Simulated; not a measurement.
## Electronic structure of C2H6AlN in real space

Input file:

```
crystal:
  periodic: [false, false, false]
  atoms:
    - { symbol: "N", position_ang: [-1.479, -0.883, -1.3634] }
    - { symbol: C, position_ang: [-0.8279, -0.1103, -0.5907] }
    - { symbol: C, position_ang: [0.4022, -0.6548, -0.0065] }
    - { symbol: Al, position_ang: [0.09315, -2.30492, 1.19369] }
    - { symbol: H, position_ang: [-2.3937, -0.4808, -1.8107] }
    - { symbol: H, position_ang: [-1.1512, 0.9209, -0.3673] }
    - { symbol: H, position_ang: [1.14568, -0.95997, -0.76983] }
    - { symbol: H, position_ang: [0.90522, 0.09138, 0.70622] }
    - { symbol: H, position_ang: [-0.34422, -3.68264, 0.35932] }
    - { symbol: H, position_ang: [-0.68186, -2.10503, 2.5172] }
basis:
  gaussian: { orbitals: def2-SVP }
hamiltonian:
  xc: blyp
relax:
  f_tol: 0.015
  max_steps: 40
output:
  orbitals: {}
```

Command:

```sh
dft run input.yaml --threads 1 --pin off --max-ram 2048MiB --backend cpu --events-out ev --progress --plain --runs-dir out
```

The fields are those of the relaxed geometry.

Theory: RKS BLYP/def2-SVP.

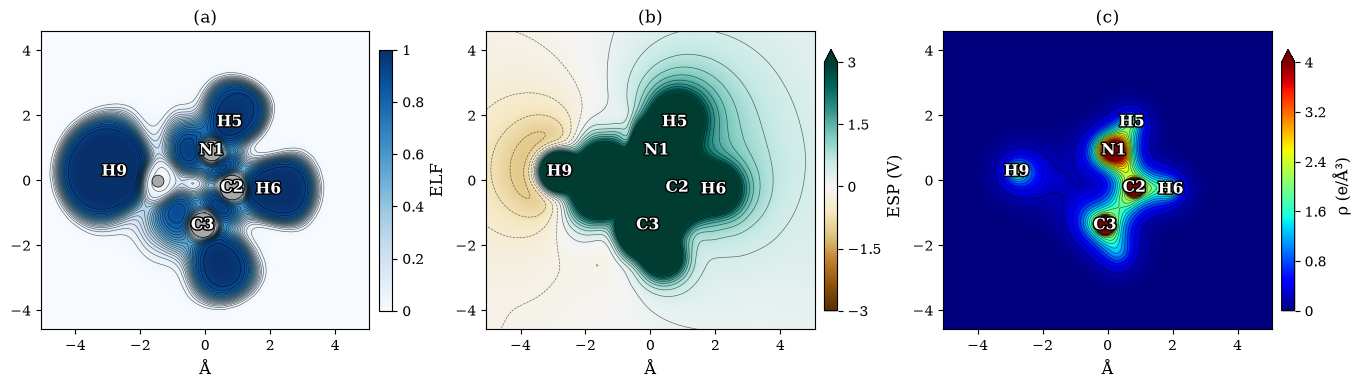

Figure 1. (a) electron localisation function; (b) electrostatic potential; (c) total electron density on the plane of atoms C3, C2 and H6. Grey discs cover the atomic cores in the ELF map.

What do the fields say about this system?

Answer.
- The plane passes through N, C and H nuclei.
- C–N (1.31 Å): the density is about 2.6 e/Å³ at the midpoint; the ELF peaks at about 0.90 between the atoms, as expected for a covalent bond.
- C–C (1.47 Å): ρ at the midpoint is about 1.8 e/Å³; the ELF peaks at about 0.95 between the atoms; a shared electron pair.
- N–H (1.03 Å): the density is about 2.8 e/Å³ at the midpoint; the ELF climbs to about 1 towards the hydrogen, as it does in any bond to H (an ordinary covalent bond to hydrogen).
- C–H (1.11 Å): ρ at the midpoint is about 1.9 e/Å³; the ELF climbs to about 1 towards the hydrogen: an ordinary covalent bond to hydrogen.
- In this plane, outside the dense part of the molecule, the potential is most negative (−1.1 V) near H9.

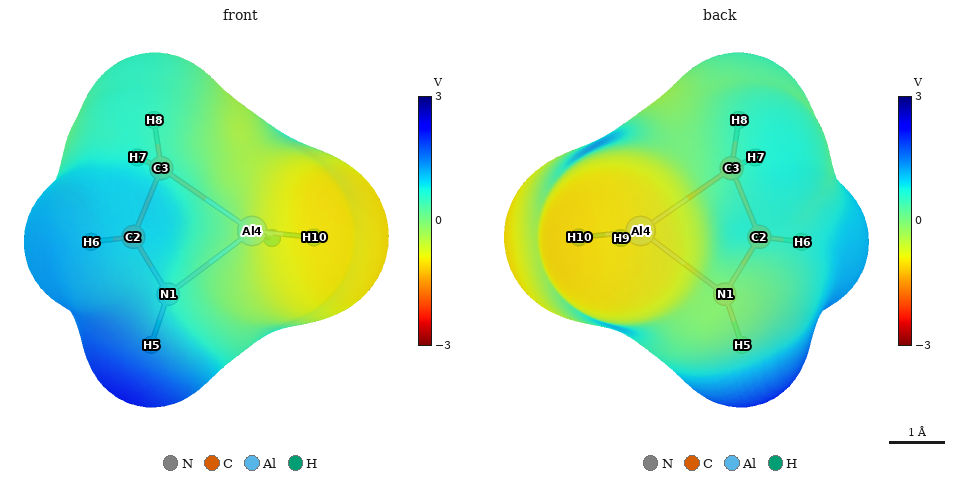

Figure 2. The electrostatic potential painted on the density surface at 0.002 e/bohr³, seen from the front and from behind; red is negative and blue positive.

Which sites attract a positive test charge, and which a negative one?

Answer. A positive charge is drawn to the negative regions and a negative charge to the positive ones. The most negative region (about −1.1 V) lies over H9, the most positive (about +2.1 V) over H5.

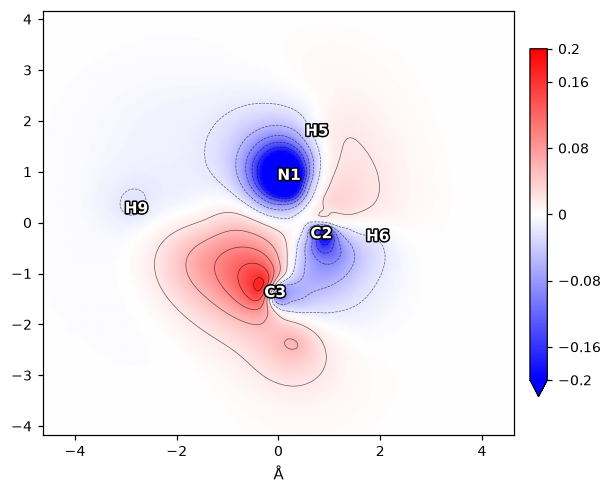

Figure 3. The LUMO on the plane of atoms C3, C2 and H6 (values in Å⁻³ᐟ²; the overall sign is arbitrary).

Describe this orbital and give its energy.

Answer. It lies mainly on C2 (about 45 %), N1 (about 30 %) and C3 (about 10 %); π-antibonding (π*) across C2–N1. Its energy is −2.15 eV.

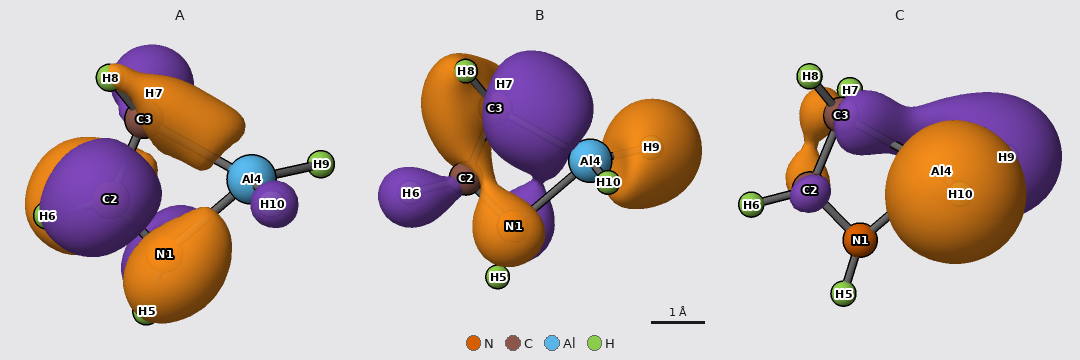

Figure 4. Three frontier orbitals at ±0.1 Å⁻³ᐟ² (orange and purple are the two phases), in no order.

Order the three orbitals by energy and name them.

Answer. C is the HOMO−1 (−6.18 eV). It lies mainly on H10 (about 35 %), Al4 (about 35 %) and H9 (about 20 %). B is the HOMO (−5.79 eV). Its weight (Hirshfeld) is mainly on C3 (about 40 %), Al4 (about 20 %), H9 (about 15 %), N1 (about 10 %) and C2 (about 10 %). A is the LUMO (−2.15 eV). Its weight (Hirshfeld) is mainly on C2 (about 45 %), N1 (about 30 %) and C3 (about 10 %); π-antibonding (π*) across C2–N1.

What is the HOMO–LUMO gap?

Answer. 3.64 eV between the orbital energies.

The BLYP/def2-SVP relaxation behind this (10 atoms in its input) took 89 s of wall time on one thread of Intel Xeon at 2.5 GHz (Skylake/Cascade Lake), with a peak memory of 0.14 GiB. The host was shared, and the program was a development build.
